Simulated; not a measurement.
System: C₃HSi (charge +1, triplet).

Input file:

```
crystal:
  periodic: [false, false, false]
  atoms:
    - {symbol: C, position_ang: [0.000000, 0.000000, -0.155944]}
    - {symbol: C, position_ang: [0.000000, 0.000000, 1.148051]}
    - {symbol: C, position_ang: [0.000000, 0.000000, -1.416916]}
    - {symbol: Si, position_ang: [0.000000, 0.000000, 2.924864]}
    - {symbol: H, position_ang: [0.000000, 0.000000, -2.500056]}
basis:
  gaussian: {orbitals: def2-TZVPD}
total_charge: 1
magnetization: {spin_polarized: true, initial_magnetization: 2}
hamiltonian: {xc: pbe0}
output: {forces: true, orbitals: {seedname: orbitals}}
```

Launched as:

```sh
dft run input.yaml --threads 1 --pin off --max-ram 2610MiB --events-out events.jsonl --progress --plain --runs-dir runs
```

Geometry: B3LYP-D3(BJ)/def2-SVP; ⟨S²⟩ = 2.06, above the pure value of 2.00.

Computed with an electronic-structure code, isolated molecule in a Gaussian basis; Kohn-Sham density functional theory, functional PBE0.

Q: What will maps of the electron density, electron localisation function and spin density show?

A: C–C (1.26 Å): ρ is about 2.6 e/Å³ halfway; the ELF peaks at about 0.90 between the atoms (a multiple bond).
C–Si (1.78 Å): ρ is about 1 e/Å³ halfway; the ELF peaks at about 0.95 between the atoms; localised, covalent bonding.
C–H (1.08 Å): ρ is about 2.2 e/Å³ halfway; the ELF climbs to about 1 towards the hydrogen, as it does in any bond to H: a covalent bond by its length.
C–C (1.30 Å): ρ is about 2.4 e/Å³ halfway; the ELF peaks at about 0.90 between the atoms; a multiple bond.
The unpaired spin (2 electrons) lies mostly on C3 (about 0.8), C2 (about 0.7) and Si4 (about 0.5), in electrons by Hirshfeld's partition.

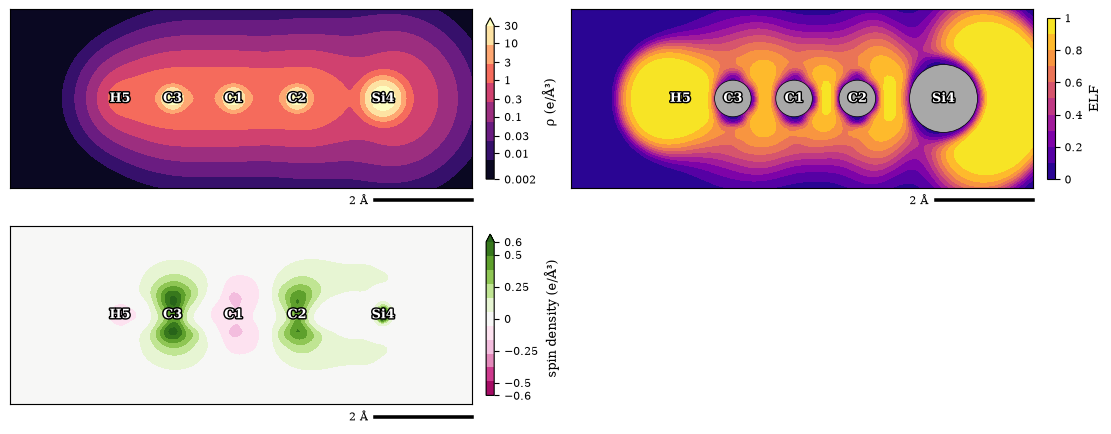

Computed electron density, electron localisation function and spin density on a plane that holds the molecular axis, in this order. Grey discs cover the atomic cores in the ELF map. 

Timing: the run behind this (5 atoms in its input) took 34 s of wall time on one thread of Arm Neoverse V1. The host was shared with other jobs. The program was a development build.
